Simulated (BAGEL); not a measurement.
# CHClFN (SMILES [H]/N=C(/F)Cl) at 6 levels

Aim: a comparison of 6 runs (HF/STO-3G, HF/3-21G, HF/6-311+G**, HF/def2-TZVP, B3LYP/STO-3G, B3LYP/6-31G*) of CHClFN. 

The results are computed with BAGEL 1.2.2.

## (1) Starting point

CHClFN: 5 atoms, total charge 0, spin state singlet. SMILES: `[H]/N=C(/F)Cl`. The coordinates come from a PBE0-D4/def2-TZVP relaxation.

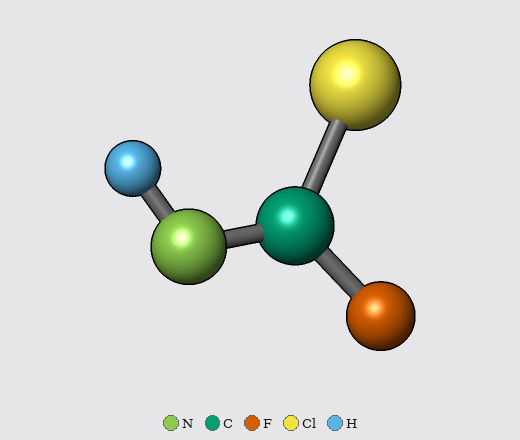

The structure, seen from a chosen angle (nitrogen green, carbon teal, fluorine orange, chlorine yellow, hydrogen blue).

## (2) The energy at HF/STO-3G (run 1)

Input file hf.json:

```json
{ "bagel": [

{
  "title": "molecule",
  "basis": "sto-3g",
  "df_basis": "qzvpp-jkfit",
  "angstrom": true,
  "geometry": [
    { "atom": "N", "xyz": [    0.321100,    0.940500,    0.274400 ] },
    { "atom": "C", "xyz": [    0.137900,   -0.274600,    0.128500 ] },
    { "atom": "F", "xyz": [    0.810300,   -1.157400,    0.832100 ] },
    { "atom": "Cl", "xyz": [   -0.953500,   -1.081700,   -0.943200 ] },
    { "atom": "H", "xyz": [   -0.266000,    1.499600,   -0.333300 ] }
  ]
},
{
  "title": "hf",
  "df": false
},
{
  "title": "print",
  "file": "orbitals.molden",
  "orbitals": true
}

]}
```

On the command line:

```sh
$ BAGEL_NUM_THREADS=1 BAGEL hf.json > hf.out
```

The log of the run:

```text
* using 1 threads per process

  ===============================================================
  ===============================================================

  *** Geometry ***

  { "atom" : "N", "xyz" : [      0.606791,      1.777287,      0.518541 ] },
  { "atom" : "C", "xyz" : [      0.260593,     -0.518919,      0.242830 ] },
  { "atom" : "F", "xyz" : [      1.531245,     -2.187169,      1.572441 ] },
  { "atom" : "Cl", "xyz" : [     -1.801854,     -2.044117,     -1.782390 ] },
  { "atom" : "H", "xyz" : [     -0.502667,      2.833833,     -0.629846 ] },

  Number of auxiliary basis functions:      375

  Since a DF basis is specified, we compute 2- and 3-index integrals:
    o Being stored without compression. Storage requirement is 0.002 GB

  Number of basis functions:       25
  Number of electrons      :       40

    * METHOD: MOLECULE                             0.09

  *** RHF ***

  === Nuclear Repulsion ===
   151.8811509538

      * DIIS with orbital gradients will be used.

  === RHF iteration (sto-3g) ===
      0       -644.09260164          0.03042181           0.02
      1       -644.26305351          0.00807294           0.02
      2       -644.28534436          0.00412281           0.02
      3       -644.29059310          0.00136475           0.02
      4       -644.29161251          0.00048814           0.02
      5       -644.29174133          0.00009133           0.02
      6       -644.29174515          0.00002087           0.02
      7       -644.29174542          0.00000322           0.02
      8       -644.29174542          0.00000066           0.02
      9       -644.29174542          0.00000026           0.02
     10       -644.29174542          0.00000007           0.02
     11       -644.29174542          0.00000002           0.02
     12       -644.29174542          0.00000001           0.02
    * SCF iteration converged.

    * Permanent dipole moment:
           (    0.189011,    -0.235746,     0.197360) a.u.

    * METHOD: HF                                   0.37

    * METHOD: PRINT                                0.00

  ===============================================================
```

It took 0.58 s on 1 thread of Arm Neoverse V1, shared host.

## (3) The energy at HF/3-21G (run 2)

Input file calc.json:

```json
{ "bagel" : [

{
  "title" : "molecule",
  "basis" : "3-21g",
  "df_basis" : "qzvpp-jkfit",
  "angstrom" : true,
  "geometry" : [
    { "atom" : "N", "xyz" : [    0.321100,    0.940500,    0.274400 ] },
    { "atom" : "C", "xyz" : [    0.137900,   -0.274600,    0.128500 ] },
    { "atom" : "F", "xyz" : [    0.810300,   -1.157400,    0.832100 ] },
    { "atom" : "Cl", "xyz" : [   -0.953500,   -1.081700,   -0.943200 ] },
    { "atom" : "H", "xyz" : [   -0.266000,    1.499600,   -0.333300 ] }
  ]
},
{ "title" : "hf", "df" : false },
{ "title" : "print", "file" : "orbitals.molden", "orbitals" : true }

]}
```

On the command line:

```sh
$ BAGEL_NUM_THREADS=1 BAGEL calc.json > calc.out
```

The log of the run:

```text
* using 1 threads per process

  ===============================================================
  ===============================================================

  *** Geometry ***

  { "atom" : "N", "xyz" : [      0.606791,      1.777287,      0.518541 ] },
  { "atom" : "C", "xyz" : [      0.260593,     -0.518919,      0.242830 ] },
  { "atom" : "F", "xyz" : [      1.531245,     -2.187169,      1.572441 ] },
  { "atom" : "Cl", "xyz" : [     -1.801854,     -2.044117,     -1.782390 ] },
  { "atom" : "H", "xyz" : [     -0.502667,      2.833833,     -0.629846 ] },

  Number of auxiliary basis functions:      375

  Since a DF basis is specified, we compute 2- and 3-index integrals:
    o Being stored without compression. Storage requirement is 0.005 GB

  Number of basis functions:       42
  Number of electrons      :       40

    * METHOD: MOLECULE                             0.09

  *** RHF ***

  === Nuclear Repulsion ===
   151.8811509538

      * DIIS with orbital gradients will be used.

  === RHF iteration (3-21g) ===
      0       -642.47511247          0.05573347           0.03
      1       -648.04981815          0.03941089           0.03
      2       -648.50169058          0.00989743           0.03
      3       -648.52447169          0.00325991           0.03
      4       -648.52710593          0.00116014           0.03
      5       -648.52753967          0.00034602           0.03
      6       -648.52758151          0.00012661           0.03
      7       -648.52758519          0.00003544           0.03
      8       -648.52758551          0.00001009           0.03
      9       -648.52758555          0.00000447           0.03
     10       -648.52758556          0.00000177           0.03
     11       -648.52758556          0.00000070           0.03
     12       -648.52758556          0.00000036           0.03
     13       -648.52758556          0.00000012           0.02
     14       -648.52758556          0.00000005           0.02
     15       -648.52758556          0.00000002           0.02
     16       -648.52758556          0.00000001           0.02
    * SCF iteration converged.

    * Permanent dipole moment:
           (    0.554013,    -0.308572,     0.566538) a.u.

    * METHOD: HF                                   0.53

    * METHOD: PRINT                                0.01

  ===============================================================
```

It took 0.74 s on 1 thread of Arm Neoverse V1, shared host.

Runs 3 to 5 aren't shown in full; the table further down has their settings and results.

## (4) A single-point energy at B3LYP/6-31G(d) (density fitting with qzvpp-jkfit, Cartesian functions) (run 6)

Input file calc.json:

```json
{ "bagel": [

{
  "title": "molecule",
  "basis": "6-31gs.json",
  "df_basis": "qzvpp-jkfit",
  "angstrom": "true",
  "cartesian": "true",
  "geometry": [
    { "atom": "N", "xyz": [       0.321100,       0.940500,       0.274400 ] },
    { "atom": "C", "xyz": [       0.137900,      -0.274600,       0.128500 ] },
    { "atom": "F", "xyz": [       0.810300,      -1.157400,       0.832100 ] },
    { "atom": "Cl", "xyz": [      -0.953500,      -1.081700,      -0.943200 ] },
    { "atom": "H", "xyz": [      -0.266000,       1.499600,      -0.333300 ] }
  ]
},

{
  "title": "ks",
  "xc_func": "b3lyp"
},

{
  "title": "print",
  "file": "orbitals.molden",
  "orbitals": "true"
}

]}
```

The basis set 6-31G* is read from a file made from the Basis Set Exchange's data (not shown).

On the command line:

```sh
$ BAGEL_NUM_THREADS=1 BAGEL calc.json > calc.out
```

The log of the run:

```text
* using 1 threads per process

  ===============================================================
  ===============================================================

  Cartesian basis functions are used
  *** Geometry ***

  { "atom" : "N", "xyz" : [      0.606791,      1.777287,      0.518541 ] },
  { "atom" : "C", "xyz" : [      0.260593,     -0.518919,      0.242830 ] },
  { "atom" : "F", "xyz" : [      1.531245,     -2.187169,      1.572441 ] },
  { "atom" : "Cl", "xyz" : [     -1.801854,     -2.044117,     -1.782390 ] },
  { "atom" : "H", "xyz" : [     -0.502667,      2.833833,     -0.629846 ] },

  Number of auxiliary basis functions:      450

  Since a DF basis is specified, we compute 2- and 3-index integrals:
    o Being stored without compression. Storage requirement is 0.016 GB

  Number of basis functions:       66
  Number of electrons      :       40

    * METHOD: MOLECULE                             0.15

  *** Kohn-Sham DFT ***

    * Removing 8229 points whose weight is below 1.00e-10
    * Grid points: 66301

  === Nuclear Repulsion ===
   151.8811509538

       - DIIS with orbital gradients will be used.

  === KS iteration (b3lyp / 6-31gs.json) ===
      0       -621.83211881          0.17738701           0.17
      1       -573.02145636          0.20641426           0.16
      2       -617.00021200          0.16464469           0.16
      3       -648.33911463          0.11015648           0.16
      4       -652.55314007          0.05745400           0.16
      5       -653.19801683          0.02840897           0.17
      6       -653.30760340          0.02094566           0.16
      7       -653.44648518          0.00738871           0.17
      8       -653.46678648          0.00232820           0.17
      9       -653.46972868          0.00092434           0.17
     10       -653.47003112          0.00022803           0.17
     11       -653.47004474          0.00008641           0.17
     12       -653.47004668          0.00001408           0.17
     13       -653.47004681          0.00000495           0.17
     14       -653.47004682          0.00000130           0.17
     15       -653.47004682          0.00000132           0.17
     16       -653.47004682          0.00000019           0.17
     17       -653.47004682          0.00000008           0.18
     18       -653.47004682          0.00000002           0.18
     19       -653.47004682          0.00000001           0.18
    * SCF iteration converged.

    * Permanent dipole moment:
           (    0.425778,    -0.117950,     0.431659) a.u.

    * METHOD: KS                                   3.60

    * METHOD: PRINT                                0.01

  ===============================================================
```

Wall time 3.9 s (1 thread of Arm Neoverse V1, shared host); peak memory 0.24 GiB.

## (5) Overview of the runs

| run | level | integral approximation | Cartesian functions | energy (Eh) | dipole moment (D) | HOMO energy (eV) | LUMO energy (eV) | wall time |
| --- | --- | --- | --- | --- | --- | --- | --- | --- |
| 1 | HF/STO-3G | none | no | -644.291745 | 0.92 | -10.44 | 7.20 | 0.58 s |
| 2 | HF/3-21G | none | no | -648.527586 | 2.16 | -12.40 | 4.26 | 0.74 s |
| 3 | HF/6-311+G** | none | no | -651.876746 | 2.13 | -12.44 | 1.68 | 13 s |
| 4 | HF/def2-TZVP (density fitting with qzvpp-jkfit) | qzvpp-jkfit | no | -651.909492 | 2.01 | -12.34 | 3.95 | 1.7 s |
| 5 | B3LYP/STO-3G (density fitting with qzvpp-jkfit) | qzvpp-jkfit | no | -645.779311 | 0.48 | -6.23 | 2.18 | 1.6 s |
| 6 | B3LYP/6-31G* (density fitting with qzvpp-jkfit, Cartesian functions) | qzvpp-jkfit | yes | -653.470047 | 1.57 | -8.52 | -0.29 | 3.9 s |

## (6) Summary of results

```
            quantity          value
 run 6: total energy  -653.47005 Eh
run 6: dipole moment         1.57 D
  run 6: HOMO energy       -8.52 eV
  run 6: LUMO energy       -0.29 eV
run 6: HOMO–LUMO gap        8.23 eV
```

**Reading.** The dipole moment (its size) runs from 0.48 D (B3LYP/STO-3G) to 2.16 D (HF/3-21G). The two ends differ in method and basis. The HOMO–LUMO gap runs from 8.23 eV (B3LYP/6-31G*) to 17.64 eV (HF/STO-3G). In runs 1, 5 the basis is minimal, so the values are rough. All runs together took 21 s, the longest 13 s.
